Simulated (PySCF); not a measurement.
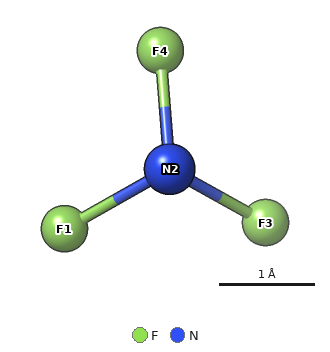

Figure 1. The input geometry (ball-and-stick view, seen on its broad side; atoms are numbered from 1 in the order of the input).

NF$_{3}$ (charge +1): single-point calculation

System: NF$_{3}$, charge +1, multiplicity 2.
Method: CCSD(T)/STO-6G, ROHF (PySCF 2.14.0).

The geometry is that of the parent species in another charge or spin state. The geometry comes from this level: GFN2-xTB.

Input (job.py):
```python
from pyscf import gto, cc

mol = gto.Mole()
mol.atom = '''
F      1.177394    -0.001058     2.022914
N      0.644964    -0.135380    -0.485735
F     -1.201507    -1.916711    -0.601141
F     -0.620851     2.053169    -0.936038
'''
mol.spin = 1
mol.verbose = 4
mol.unit = 'bohr'
mol.basis = 'sto-6g'
mol.max_memory = 1860
mol.charge = 1
mol.build()

calc0 = mol.ROHF()
calc0.conv_tol = 1e-10
calc0.kernel()
if not calc0.converged:
    calc0 = calc0.newton().run(calc0.mo_coeff, calc0.mo_occ)

mycc = cc.CCSD(calc0, frozen=4)
mycc.kernel()
e_t = mycc.ccsd_t()
etot = mycc.e_tot + e_t
print(f'total energy: {etot:.8f} hartree')
```

Run on 1 thread of Intel Xeon @ 2.90GHz (Ice Lake), 16 GiB of memory available, shared host.

Command:
```bash
OMP_NUM_THREADS=1 python job.py
```

What the program printed:
```
PySCF version 2.14.0

[INPUT] num. atoms = 4
[INPUT] num. electrons = 33
[INPUT] charge = 1
[INPUT] spin (= nelec alpha-beta = 2S) = 1
[INPUT] symmetry False subgroup None
[INPUT] Mole.unit = bohr
[INPUT] Symbol           X                Y                Z      unit          X                Y                Z       unit  Magmom
[INPUT]  1 F      0.623050073074  -0.000559869489   1.070479988451 AA    1.177394000000  -0.001058000000   2.022914000000 Bohr   0.0
[INPUT]  2 N      0.341300250664  -0.071640010814  -0.257039892546 AA    0.644964000000  -0.135380000000  -0.485735000000 Bohr   0.0
[INPUT]  3 F     -0.635810123161  -1.014279781120  -0.318110117750 AA   -1.201507000000  -1.916711000000  -0.601141000000 Bohr   0.0
[INPUT]  4 F     -0.328540200577   1.086490244967  -0.495329978155 AA   -0.620851000000   2.053169000000  -0.936038000000 Bohr   0.0

nuclear repulsion = 133.948482752969
number of shells = 12
number of NR pGTOs = 120
number of NR cGTOs = 20
basis = sto-6g
ecp = {}

******** <class 'pyscf.scf.rohf.ROHF'> ********
method = ROHF
initial guess = minao
damping factor = 0
level_shift factor = 0
DIIS = <class 'pyscf.scf.diis.CDIIS'>
diis_start_cycle = 1
diis_space = 8
diis_damp = 0
SCF conv_tol = 1e-10
SCF conv_tol_grad = None
SCF max_cycles = 50
direct_scf = True
direct_scf_tol = 1e-13
num. doubly occ = 16  num. singly occ = 1
Set gradient conv threshold to 1e-05
init E= -351.268224875606
  HOMO = -0.314679816328478  LUMO = 0.25131755165332  gap/eV = 15.40157
cycle= 1 E= -350.272916936774  delta_E= 0.995  |g|= 0.999  |ddm|= 1.98
  HOMO = -0.748183883844588  LUMO = -0.17316577361424  gap/eV = 15.64704
cycle= 2 E= -350.488012379808  delta_E= -0.215  |g|= 0.698  |ddm|= 1.47
  HOMO = -0.64611332423912  LUMO = -0.00664748132718299  gap/eV = 17.40075
cycle= 3 E= -350.663654641832  delta_E= -0.176  |g|= 0.0679  |ddm|= 0.586
  HOMO = -0.607519491740517  LUMO = 0.0193679593141265  gap/eV = 17.05848
cycle= 4 E= -350.672122743939  delta_E= -0.00847  |g|= 0.0459  |ddm|= 0.186
  HOMO = -0.625092703595426  LUMO = 0.0139085298457731  gap/eV = 17.38811
cycle= 5 E= -350.675026717102  delta_E= -0.0029  |g|= 0.0137  |ddm|= 0.13
  HOMO = -0.623073044196096  LUMO = 0.0161963330935761  gap/eV = 17.39541
cycle= 6 E= -350.675299961029  delta_E= -0.000273  |g|= 0.00257  |ddm|= 0.05
  HOMO = -0.624408278525718  LUMO = 0.0162027245390932  gap/eV = 17.43191
cycle= 7 E= -350.675306740135  delta_E= -6.78e-06  |g|= 0.000725  |ddm|= 0.00594
  HOMO = -0.624323483892485  LUMO = 0.0160765996969251  gap/eV = 17.42617
cycle= 8 E= -350.675307772377  delta_E= -1.03e-06  |g|= 0.000189  |ddm|= 0.00311
  HOMO = -0.624467802728031  LUMO = 0.0160655446798389  gap/eV = 17.42980
cycle= 9 E= -350.675307794087  delta_E= -2.17e-08  |g|= 2.32e-05  |ddm|= 0.000383
  HOMO = -0.624458781636926  LUMO = 0.0160658619214949  gap/eV = 17.42956
cycle= 10 E= -350.675307794483  delta_E= -3.97e-10  |g|= 5.26e-06  |ddm|= 4.06e-05
  HOMO = -0.624452124629135  LUMO = 0.0160656474003186  gap/eV = 17.42938
cycle= 11 E= -350.675307794537  delta_E= -5.41e-11  |g|= 1.03e-06  |ddm|= 1.84e-05
  HOMO = -0.624451713214367  LUMO = 0.016065688327968  gap/eV = 17.42937
Extra cycle  E= -350.675307794538  delta_E= -6.82e-13  |g|= 5.91e-07  |ddm|= 1.79e-06
converged SCF energy = -350.675307794538

WARN: RCCSD method does not support ROHF method. ROHF object is converted to UHF object and UCCSD method is called.

******** <class 'pyscf.cc.uccsd.UCCSD'> ********
CC2 = 0
CCSD nocc = (np.int64(13), np.int64(12)), nmo = (16, 16)
frozen orbitals 4
max_cycle = 50
direct = 0
conv_tol = 1e-07
conv_tol_normt = 1e-06
diis_space = 6
diis_start_cycle = 0
diis_start_energy_diff = 1e+09
Init t2, MP2 energy = -0.140032620726254
Init E_corr(UCCSD) = -0.141843556549942
cycle = 1  E_corr(UCCSD) = -0.164432045926731  dE = -0.0225884894  norm(t1,t2) = 0.109267
cycle = 2  E_corr(UCCSD) = -0.177456459313397  dE = -0.0130244134  norm(t1,t2) = 0.0541131
cycle = 3  E_corr(UCCSD) = -0.185932920866845  dE = -0.00847646155  norm(t1,t2) = 0.0374924
cycle = 4  E_corr(UCCSD) = -0.190419218119569  dE = -0.00448629725  norm(t1,t2) = 0.0171132
cycle = 5  E_corr(UCCSD) = -0.189874151964943  dE = 0.000545066155  norm(t1,t2) = 0.00774528
cycle = 6  E_corr(UCCSD) = -0.190311295905847  dE = -0.000437143941  norm(t1,t2) = 0.00225619
cycle = 7  E_corr(UCCSD) = -0.190288980855285  dE = 2.23150506e-05  norm(t1,t2) = 0.000867389
cycle = 8  E_corr(UCCSD) = -0.190261142430976  dE = 2.78384243e-05  norm(t1,t2) = 0.000386495
cycle = 9  E_corr(UCCSD) = -0.190254703842873  dE = 6.4385881e-06  norm(t1,t2) = 0.000180866
cycle = 10  E_corr(UCCSD) = -0.190261385426446  dE = -6.68158357e-06  norm(t1,t2) = 7.18549e-05
cycle = 11  E_corr(UCCSD) = -0.190262957053359  dE = -1.57162691e-06  norm(t1,t2) = 2.84774e-05
cycle = 12  E_corr(UCCSD) = -0.190263031980117  dE = -7.49267579e-08  norm(t1,t2) = 1.22128e-05
cycle = 13  E_corr(UCCSD) = -0.190262345731633  dE = 6.86248485e-07  norm(t1,t2) = 5.94243e-06
cycle = 14  E_corr(UCCSD) = -0.190262103369806  dE = 2.42361826e-07  norm(t1,t2) = 3.22881e-06
cycle = 15  E_corr(UCCSD) = -0.190262051823289  dE = 5.15465175e-08  norm(t1,t2) = 1.64478e-06
cycle = 16  E_corr(UCCSD) = -0.190262046617656  dE = 5.20563245e-09  norm(t1,t2) = 6.29864e-07
```

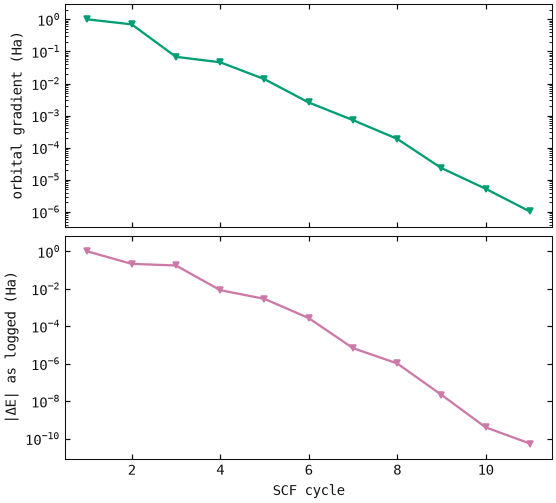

Figure 2. Convergence of the self-consistent field: orbital gradient and size of the energy change against the SCF cycle. The residual falls at every step.

```
UCCSD converged
E(UCCSD) = -350.8655698411558  E_corr = -0.1902620466176565
UCCSD(T) correction = -0.00799669050121837
total energy: -350.87356653 hartree
```

Results in brief:

- outcome: converged
- total energy: −350.873567 hartree
- SCF energy: −350.675308 hartree
- correlation energy: −0.198259 hartree
- (T) correction: −0.007997 hartree
- basis functions: 20
- T1 diagnostic: 0.036
- ⟨S²⟩: 0.750
- wall time: 1.2 s
- peak memory: 0.12 GiB

Remarks:

The record of the run, not the program, notes: dipole of an ion depends on the origin; ROHF orbitals without semicanonical step.
